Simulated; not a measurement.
# Which settings does a film's induced dipole need? MgO (001); BaZrO3 (001), BaO faces; CaF2 (111); and others

Insulating films are put in a field, and one input is changed at a time (r2SCAN brings its own, higher cutoff). Which short cuts are safe at the 1 % level, and how do they compare with the choice of functional?

Set-up. Plane waves with PAW datasets (the program's set soft_2). Unrelaxed symmetric films; the reference is PBE at the default cutoff, the mesh listed, 18 Å of vacuum, 0.1 V/Å and an SCF threshold of 1e-10 eV. It gives the electronic response, atoms held, as p/(ε₀AE) in Å: induced dipole p over cell area A and outer field E, the thickness of a perfect conductor with that dipole. The other columns give the change in per cent.

Results:

```tsv
film	mesh	reference (Å)	250 eV	2×2 mesh (2×1 if oblong)	10 Å vacuum	0.3 V/Å	threshold 1e-4	threshold 1e-6	LDA	r2SCAN
MgO (001)	10×10	8.34	+0.6	+4.9	−0.1	+0.1	0.0	0.0	−0.1	−3.2
BaZrO3 (001), BaO faces	6×6	9.48	+0.2	+1.8	−0.6	+0.4	+2.4	−0.1	−0.5	−3.0
CaF2 (111)	12×12	5.49	−0.8	+0.1	0.0	0.0	0.0	0.0	+0.9	−3.8
CdF2 (111)	12×12	6.16	−1.4	+1.5	0.0	0.0	−0.3	+0.1	+1.3	−4.1
MgF2 (110)	8×4	5.25	−1.3	+0.8	0.0	0.0	−0.2	0.0	+1.2	−3.8
CeO2 (111)	12×12	8.30	+0.5	−0.7	0.0	0.0	−5.7	+0.3	+0.1	−1.8
HfO2 (111)	12×12	7.61	+0.1	+1.1	0.0	0.0	−0.6	0.0	+0.2	−2.0
```

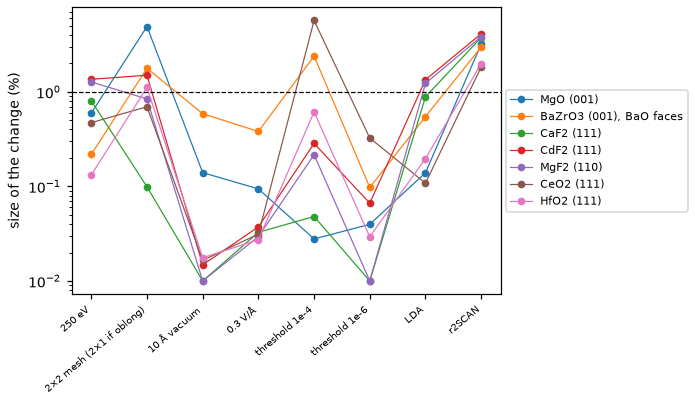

Size of the change; values under 0.01 % are drawn at that line.

**Reading.** Within 1 % on every film: 10 Å vacuum, 0.3 V/Å and threshold 1e-6. The riskiest is “threshold 1e-4”, off by up to 5.7 % (CeO2 (111)). LDA moves the result by −0.5 to +1.3 % and r2SCAN by −4.1 to −1.8 %. So the step from PBE to r2SCAN outweighs some short cuts only, by the largest changes.

What the numbers leave out: Occupations are fixed; runs at Γ alone were made too and are not listed, nor are films whose bands come near to overlapping. An ε taken from such thicknesses carries their relative error times about ε − 1. Perovskites are taken as ideal cubic. Each short cut was tried alone. The table is a selection: not every member that was run is listed.

Measured cost of this study's runs, whether or not they are used above (SCF), on shared hosts:

| level | formula | atoms | k-mesh | cutoff | hardware | runs | wall time |
| --- | --- | --- | --- | --- | --- | --- | --- |
| PBE | MgO | 10 | 1×1×1 to 20×20×1 | 250 eV to 1380 eV | 2 threads of Arm Neoverse V1 | 19 | 1 s to 1.9 min each |
| LDA | MgO | 10 | 10×10×1 | 420 eV | 2 threads of Arm Neoverse V1 | 1 | 18 s |
| r2SCAN | MgO | 10 | 10×10×1 | 500 eV | 2 threads of Arm Neoverse V1 | 1 | 46 s |
| PBE | Ba3Zr2O7 | 12 | 1×1×1 to 12×12×1 | 250 eV to 1380 eV | 2 threads of Intel Xeon 6975P-C (Granite Rapids) | 19 | 1.5 to 69 s each |
| LDA | Ba3Zr2O7 | 12 | 6×6×1 | 420 eV | 2 threads of Intel Xeon 6975P-C (Granite Rapids) | 1 | 11 s |
| r2SCAN | Ba3Zr2O7 | 12 | 6×6×1 | 500 eV | 2 threads of Intel Xeon 6975P-C (Granite Rapids) | 1 | 23 s |
| PBE | CaF2; CeO2; HfO2 | 9 | 1×1×1 to 24×24×1 | 250 eV to 1500 eV | 4 threads of AMD EPYC 9R45 (Zen 5) | 56 | 0.46 to 35 s each |
| LDA | CaF2; CeO2; HfO2 | 9 | 12×12×1 | 420 eV | 4 threads of AMD EPYC 9R45 (Zen 5) | 3 | 3.2 to 5.5 s each |
| r2SCAN | CaF2; CeO2; HfO2 | 9 | 12×12×1 | 500 eV | 4 threads of AMD EPYC 9R45 (Zen 5) | 3 | 6.8 to 12 s each |
| PBE | CdF2; MgF2 | 9 to 18 | 1×1×1 to 24×24×1 | 250 eV to 1500 eV | 4 threads of Intel Xeon Platinum 8488C (Sapphire Rapids) | 37 | 0.85 s to 2.3 min each |
| LDA | CdF2; MgF2 | 9 to 18 | 8×4×1 to 12×12×1 | 420 eV | 4 threads of Intel Xeon Platinum 8488C (Sapphire Rapids) | 2 | 8.6 to 17 s each |
| r2SCAN | CdF2; MgF2 | 9 to 18 | 8×4×1 to 12×12×1 | 500 eV | 4 threads of Intel Xeon Platinum 8488C (Sapphire Rapids) | 2 | 21 to 32 s each |

[Logs are printed without paths, hosts, clocks, repeated set-up lines and the standing remarks that a program may print on its own settings, such as how far it seeks lower states.]
